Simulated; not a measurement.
## Single-point calculation, with input and output: AlN

The run: single-point calculation of AlN (Fm-3m, 2 atoms in the cell). Method and program: DFT, PBE, PAW with the program's default frozen-core files, scalar-relativistic, no spin polarisation.

It belongs to a series of runs on one base structure; here: volume scaled by 1, to set the pressure.

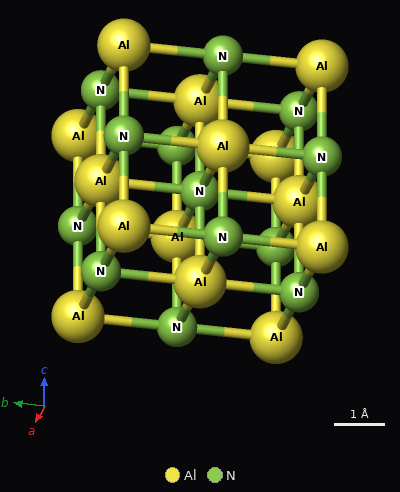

The structure (ball-and-stick view of the cell 4 times as large as that of the calculation, set on its symmetry axes, seen at an oblique angle).

**Input**
```yaml
crystal:
  lattice:
    - [0.0, 2.0352786596, 2.0352786596]
    - [2.0352786596, 0.0, 2.0352786596]
    - [2.0352786596, 2.0352786596, 0.0]
  atoms:
    - { symbol: Al, position: [0.0, 0.0, 0.0] }
    - { symbol: "N", position: [0.5, 0.5, 0.5] }
kpoints:
  mp_grid: { grid: [15, 15, 15] }
scf:
  occupations: { method: fermi_dirac, width: 0.08 }
hamiltonian:
  xc: pbe
  pseudopotentials: { kind: paw }
output:
  forces: true
  stress: true
  eigenvalues: true
  write_density: true
  write_potential: true
  elf: true
  volumetric_format: npy
```

Launch command:
```bash
dft run input.yaml --threads 1 --pin off --max-ram 3584MiB --backend cpu --events-out ev --progress --plain --runs-dir out
```

**Output**
```
Engine: dft, x86_64-unknown-linux-gnu
Pseudopotentials: kind: paw
Pseudopotential: Al, paw, valence charge 3, recommended cutoff 420 eV (normal), Al.paw
Pseudopotential: N, paw, valence charge 5, recommended cutoff 420 eV (normal), N.paw
Functional definition: PBE
  parameter kappa = 0.804
  parameter beta = 0.06672455060314922
  exchange = pbe_x(kappa = kappa, mu = beta*pi^2/3)
  correlation = pbe_c(beta = beta)
Crystal: 2 atoms, lattice volume = 16.862 Å³
Basis set: ecut = 420 eV, 331 PW (Γ), exchange–correlation on 40×40×40 points (8 copies of the dense FFT grid, shifted against one another)
Bands: 8, of which v1, the nominal top of the filled ones, is band 4 counted from 1 (3 counted from 0)
Symmetry: 48 space group operations
Space group: Fm-3m (ITA 225), of the structure as read, at distance tolerance 2.6e-5 Å
k-points: 120 of 3375
Non-local potential: Al, projectors of the file, l = 0: 2, l = 1: 2, l = 2: 1
Non-local potential: N, projectors of the file, l = 0: 2, l = 1: 2, l = 2: 1
PAW form: soft (Blöchl's): semilocal exchange-correlation on the pseudo side does not see the compensation charge
PAW one-centre angular grid: Al, 110 points (default); XC on 64 Gauss nodes
PAW one-centre angular grid: N, 110 points (default); XC on 64 Gauss nodes
Initial density: superposition of atomic densities (neutral atoms: chi_scale 0, normalization atom), corrected by the library's trained network
Initial wavefunctions: pseudopotential atomic-orbital guess
Functional: x = pbe(κ = 0.804, μ = 0.2195149727645171), c = pbe(β = 0.06672455060314922)
SCF iter   1: F=—  HF=-923.916585 eV  |F-HF|=—  |Δ(HF+E_count)|=         —  Δρ=1.24e-3  dr2=6.25e-5  ethr=1.77e-3  ⟨swp⟩=4.3  Hψ=6479  notcnv=0
preconditioner: auto → none  [insulator: Δε(μ)=4.504 eV  Ē_g=16.574 eV  σ=0.080 eV  W_gap=1.00  n_scr=0 (ndim 8)  ℏωp=25.6 eV  f_vac=0.000  D(μ)=0.00/eV (n_scr^D=0)  ε∞_Penn≈3.4]
SCF iter   2: F=—  HF=-923.916680 eV  |F-HF|=—  |Δ(HF+E_count)|=   9.48e-5  Δρ=6.33e-4  dr2=1.62e-5  ethr=7.81e-7  ⟨swp⟩=2.0  Hψ=2389  notcnv=0
SCF iter   3: F=—  HF=-923.916734 eV  |F-HF|=—  |Δ(HF+E_count)|=   5.43e-5  Δρ=1.13e-4  dr2=1.89e-6  ethr=2.02e-7  ⟨swp⟩=2.5  Hψ=1491  notcnv=0
SCF iter   4: F=—  HF=-923.916734 eV  |F-HF|=—  |Δ(HF+E_count)|=   4.07e-7  Δρ=3.30e-5  dr2=1.22e-7  ethr=2.36e-8  ⟨swp⟩=2.2  Hψ=1362  notcnv=0
iter 5 did not close the SCF: its close was put off for the readings that it lacked (scf_convergence_deferred on its scf_iter line)
SCF iter   5: F=-923.916734 eV  HF=-923.916734 eV  |F-HF|=3.28e-9  |Δ(HF+E_count)|=   3.05e-8  Δρ=1.25e-5  dr2=1.15e-8  ethr=1.52e-9  ⟨swp⟩=2.0  Hψ=1342  notcnv=0
SCF iter   6: F=-923.916734 eV  HF=-923.916734 eV  |F-HF|=1.14e-11  |Δ(HF+E_count)|=  6.32e-10  Δρ=5.72e-7  dr2=2.73e-11  ethr=1.44e-10  ⟨swp⟩=4.5  Hψ=4767  notcnv=0
SCF 1 converged in 6 iterations: F = -923.916734 eV  dr2 = 2.73e-11
  greatest PAW one-centre occupation: 0.784 electrons in one spin orbital (limit 2), on the N atom at site 1 (counted from 0), in its partial waves of l = 0
```

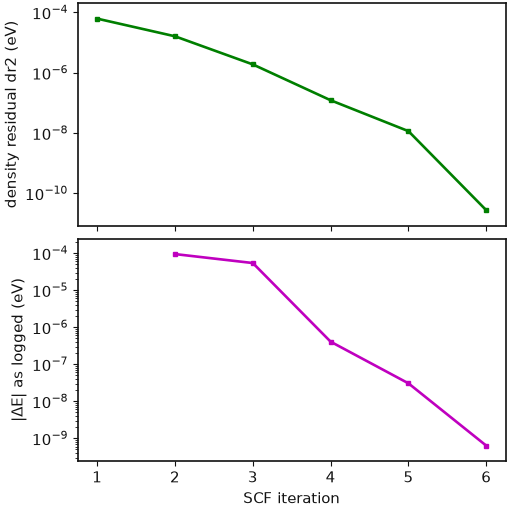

Convergence of the self-consistent field: density residual dr2 and size of the energy change against the SCF iteration. The residual falls at every step.

```
SCF converged after 6 iterations
Free energy (F): -923.916734 eV
Harris-Foulkes:  -923.916734 eV  (|F-HF|=1.14e-11)
Internal energy: -923.916734 eV  (E = F + TS)
E sigma→0 (E₀):  -923.916734 eV
Fermi energy:    13.240191 eV
--- Per-component energies (eV) ---
  E_band       = 37.188323
  E_kinetic    = 162.007464
  E_local      = -171.178377  (includes V_loc(G=0)·N_el)
  E_nonlocal   = 54.097090
  E_hartree    = 62.331940
  E_xc         = -102.919445
  E_vxc        = -109.560847  (∫ρ·V_xc dr)
  E_paw        = -594.708275  (= ΣΔE_a)
  E_vpaw       = -22.841025  (= ΣTr[D̂ρ^β])
  E_aug_tail   = 0.000098  (compensation charges beyond the density's cutoff)
  E_ewald      = -333.547228
  E_smearing   = -0.000000  (= −TS)
  E_closure    = -0.000000  (closes the sum)
  Σ components = -923.916734   (vs F -923.916734, Δ=0.00e0)
--- Forces (eV/Å), atoms counted from 1 ---
  atom   1  Al    -0.00000000    -0.00000000    -0.00000000
  atom   2  N      0.00000000    -0.00000000    -0.00000000
  max |Σ_I F_I| component: 1.38e-29 eV/Å
--- Stress (GPa, compression-positive) ---
        0.000542       0.000000      -0.000000
        0.000000       0.000542       0.000000
       -0.000000       0.000000       0.000542
  P = ⅓ Tr σ = 0.0005 GPa (0.005 kbar)
--- Band table (eV; the first three rows and the last of 120) ---
  k-point 0: bands = ["-6.4128", "10.9435", "10.9435", "10.9435", "16.3236", "22.9873", "22.9873", "22.9873"]
  k-point 1: bands = ["-6.3231", "10.4562", "10.8892", "10.8892", "16.6499", "22.5029", "23.1284", "23.1284"]
  k-point 2: bands = ["-6.0576", "9.2807", "10.7415", "10.7415", "17.2835", "21.7706", "23.4271", "23.4271"]
  k-point 119: bands = ["-2.1681", "5.1843", "5.4449", "7.2867", "18.7417", "21.0626", "21.9724", "23.1785"]
```

**File rho_z.tsv**
```
# z_ang	rho[e/angstrom^3]
# format = dft-planar-average/11
# lattice	0.000000000	2.035278660	2.035278660
# lattice	2.035278660	0.000000000	2.035278660
# lattice	2.035278660	2.035278660	0.000000000
# sites	2
# site	13	0.000000000	0.000000000	0.000000000
# site	7	2.035278660	2.035278660	2.035278660
0.000000	1.925580e-1
0.143916	2.015749e-1
0.287832	2.289176e-1
0.431748	2.757179e-1
0.575664	3.433346e-1
0.719580	4.325881e-1
0.863496	5.408949e-1
1.007412	6.545379e-1
1.151327	7.495258e-1
1.295243	8.078197e-1
1.439159	8.265730e-1
1.583075	8.078197e-1
1.726991	7.495258e-1
1.870907	6.545379e-1
2.014823	5.408949e-1
2.158739	4.325881e-1
2.302655	3.433346e-1
2.446571	2.757179e-1
2.590487	2.289176e-1
2.734403	2.015749e-1
```

**File v_z.tsv**
```
# z_ang	v_es[eV]	v_tot[eV]
# format = dft-planar-average/11
# xc	pbe
# density_cutoff_ev	1680
# datasets	Al=:simpson_from_first_knot:soft	N=:simpson_from_first_knot:soft
# lattice	0.000000000	2.035278660	2.035278660
# lattice	2.035278660	0.000000000	2.035278660
# lattice	2.035278660	2.035278660	0.000000000
# sites	2
# site	13	0.000000000	0.000000000	0.000000000
# site	7	2.035278660	2.035278660	2.035278660
0.000000	4.909366e0	-6.261211e0
0.143916	4.931580e0	-6.262681e0
0.287832	4.980405e0	-6.279346e0
0.431748	5.093199e0	-6.252911e0
0.575664	5.131112e0	-6.329424e0
0.719580	4.856519e0	-6.834048e0
0.863496	4.324037e0	-7.765244e0
1.007412	3.645258e0	-8.891441e0
1.151327	2.904097e0	-9.966472e0
1.295243	2.281658e0	-1.077506e1
1.439159	2.032162e0	-1.108569e1
1.583075	2.281658e0	-1.077506e1
1.726991	2.904097e0	-9.966472e0
1.870907	3.645258e0	-8.891441e0
2.014823	4.324037e0	-7.765244e0
2.158739	4.856519e0	-6.834048e0
2.302655	5.131112e0	-6.329424e0
2.446571	5.093199e0	-6.252911e0
2.590487	4.980405e0	-6.279346e0
2.734403	4.931580e0	-6.262681e0
```

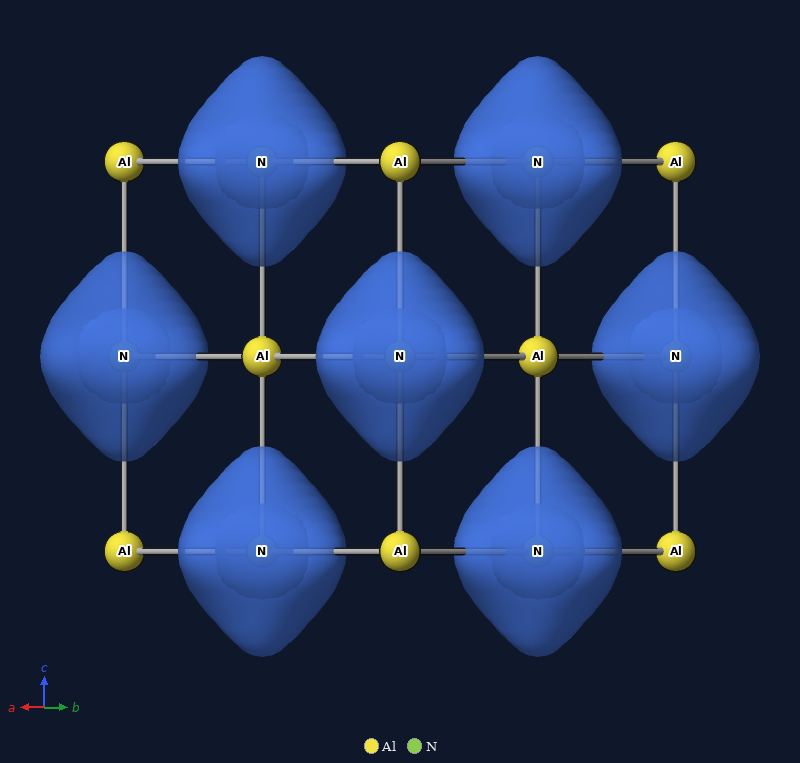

Isosurface of the electron localisation function at 0.75 (blue), seen along [110]. Only the valence region is drawn (cores and ρ < 0.01 e/Å³ removed). Sticks mark near contacts. The outline is the cell set on symmetry axes. Profiles from the grid: Al–N (2.04 Å): the ELF is about 0.80 at the midpoint. In a PAW calculation such maps are meaningful between the atoms, not at the nuclei.

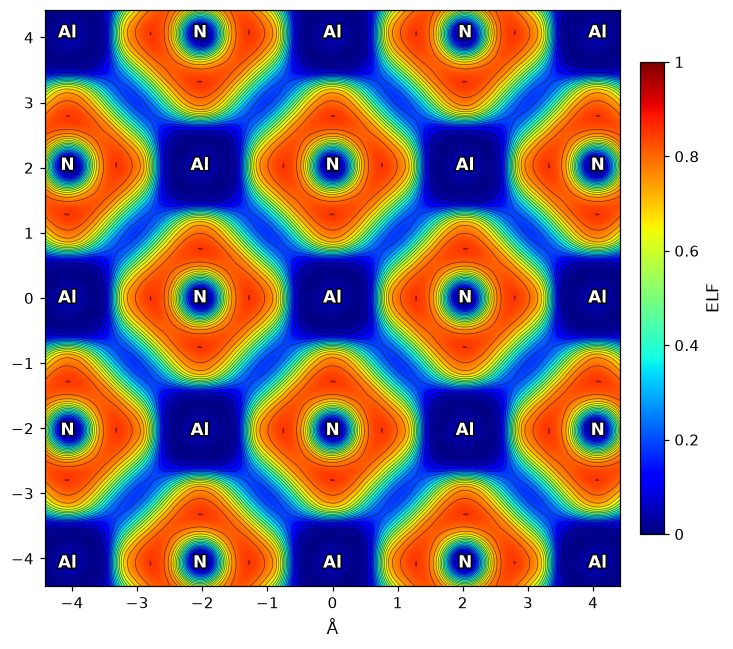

Electron localisation function on the (100) plane of the conventional cell. Atoms in the plane: Al and N. Al–N (2.04 Å): the ELF is about 0.80 at the midpoint.

**Key numbers**

| quantity | value |
| --- | --- |
| outcome | converged |
| space group (tolerance 0.01 Å) | Fm-3m (225) |
| electrons treated | 8 |
| free energy | −923.9167 eV |
| Fermi energy | 13.240 eV |
| gap on the k-point mesh | 4.51 eV |
| pressure | 0.00 GPa |
| largest force (length of the vector) | under 0.001 eV/Å |
| hardware | 1 thread of Intel Xeon (Sapphire Rapids), 64 GiB of memory available, shared host |
| wall time | 1.6 s |
| peak memory | 0.32 GiB |
